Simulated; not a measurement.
## InCl$_{2}$: single-point calculation

System: InCl$_{2}$, multiplicity 2.
Method: B2PLYP/def2-SVP, UKS, core potentials def2-SVP.

The geometry was optimised with r2SCAN/def2-SVP.

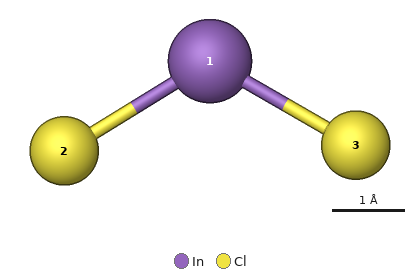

The structure (ball-and-stick view, seen at a tilt; atoms are numbered from 1 in the order of the input). Sticks mark near contacts.

## The input
```yaml
crystal:
  periodic: [false, false, false]
  atoms:
    - {symbol: In, position_ang: [0.032109, 0.069659, 0.136668]}
    - {symbol: Cl, position_ang: [1.202299, -1.972833, -0.241885]}
    - {symbol: Cl, position_ang: [-1.409808, 0.850774, -1.593983]}
basis:
  gaussian:
    orbitals: def2-SVP
total_charge: 0
magnetization:
  spin_polarized: true
  initial_magnetization: 1
hamiltonian:
  xc: {name: B2PLYP}
correlation:
  frozen_orbitals: {Cl: 5, In: 4}
```

Run as:
```bash
dft run in.yaml --threads 1 --pin off --max-ram 3480MiB --events-out events.jsonl --progress --plain --runs-dir runs
```

## What the program printed
```
Functional definition: B2PLYP
  name "B2PLYP"
  parameter a = 0.53
  parameter c = 0.27
  exchange = (1 - a)*b88_x + a*exact_x
  correlation = (1 - c)*lyp_c + c*(mp2_os + mp2_ss)
655 factors; integrals over basis functions are off by at most 2.4e-4 eV
mean field evaluation 1: about -30193.5299 eV, gradient 1.4e1 eV
mean field evaluation 2: about -30193.5867 eV, gradient 1.4e1 eV
mean field evaluation 4: about -30194.9921 eV, gradient 8.2e-1 eV
mean field evaluation 8: about -30195.0099 eV, gradient 1.2e-1 eV
mean field evaluation 16: about -30195.0103 eV, gradient 2.4e-4 eV
mean field -30195.01025642 eV, -1109.6461600103 hartree, gradient 6.6e-6 eV, S^2 0.757195; 0 other end points of the search recorded, 0 dependent functions left out
14 core orbitals not correlated: weight in the atoms' cores, before any rotation towards them, 1.000 or more for the frozen orbitals, at most 0.000 for the correlated occupied ones
reference -30195.01039177 eV, -1109.6461649843 hartree; 14, 13 occupied and 34, 35 virtual orbitals, 655 factors
second order -10.93014148 eV of doubles, -0.00000000 eV of singles
Total energy: -30197.96152997 eV, -1109.7546173127 hartree
```

## Summary

```tsv
quantity	value
outcome	converged
total energy	−1109.754617 hartree
SCF energy	−1109.646165 hartree
basis functions	62
⟨S²⟩	0.757
SCF solution under orbital rotations	stable
hardware	1 thread of Arm Neoverse V2, 24 GiB of memory available, shared host
wall time	3.9 s
peak memory	0.16 GiB
```
